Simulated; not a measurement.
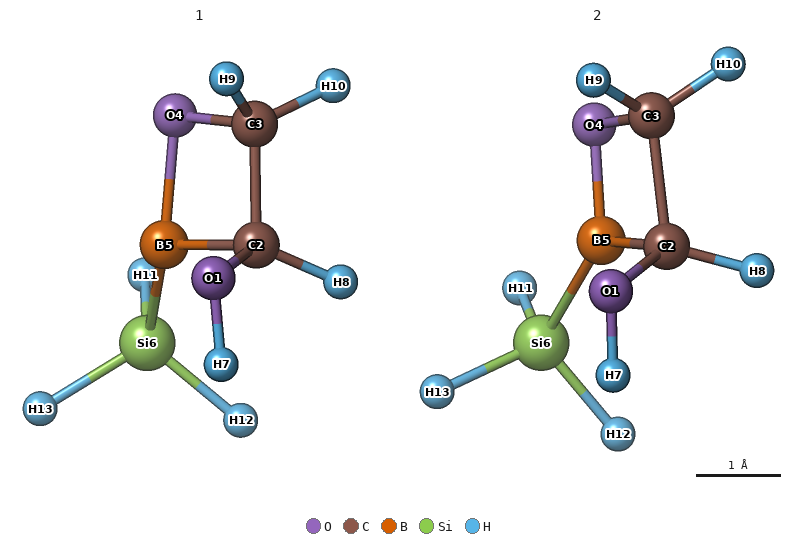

Two geometries of C2H7BO2Si, drawn at one scale. One is the start of a relaxation, the other its converged end. Style: ball-and-stick. Shown from a free direction.

All numbers below come from RKS r2SCAN-D4/STO-3G. (no spin polarisation; force threshold 0.02 eV/Å; at most 40 steps)

Which one is relaxed?

Structure 2 is the relaxed one. The run prepares the start of a later molecular dynamics calculation, from a guessed geometry. The atom that moves furthest after the best rigid fit is B5 (0.52 Å). Largest moves by element: B 0.52 Å, H 0.48 Å, O 0.43 Å, C 0.16 Å, Si 0.05 Å. Near-neighbour distances that change, for instance: O4–B5 1.552 → 1.387 Å, C3–O4 1.373 → 1.511 Å, C2–C3 1.447 → 1.576 Å, O1–C2 1.392 → 1.472 Å. Among the angles between lasting bonds that change: C2–B5–O4 84.6° → 94.6°, C2–B5–Si6 129.9° → 138.9°, O1–C2–B5 112.4° → 120.6°. Over 8 accepted moves (9 points after the start) the energy falls by 189.1 kJ/mol. Largest force component: 6 eV/Å at the start, 0.013 eV/Å at the end. The line search rejected the trial step at point 3 of the run, counted from 0.

Limits of the set-up: STO-3G is a minimal basis, so the numbers are rough.

The r2SCAN-D4/STO-3G relaxation behind this (13 atoms in its input) needed 38 s (wall time) on one thread of Arm Neoverse V2, with a peak memory of 0.14 GiB. Command: `dft run input.yaml --threads 1 --pin off --max-ram 2048MiB --backend cpu --events-out ev --progress --plain --runs-dir out`. The host was shared, and the program was a development build.
